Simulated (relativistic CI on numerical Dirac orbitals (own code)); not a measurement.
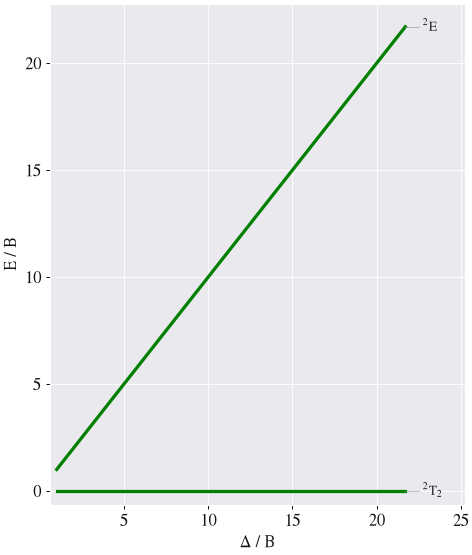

Energies of the terms of d⁹ in a tetrahedral field as Δ is swept, with B = 430 cm⁻¹, C = 1,670 cm⁻¹. Parametric ligand-field model of a d shell (Racah B and C, crystal field, no spin-orbit coupling), computed by exact diagonalisation. Parity subscripts are left off.

Q: Describe the ground state along the sweep.

A: The ground term is ²T₂ over the whole range. At Δ/B = 20.8 the lowest spin-allowed transitions from ²T₂ go to ²E at 8,940 cm⁻¹ (1120 nm).
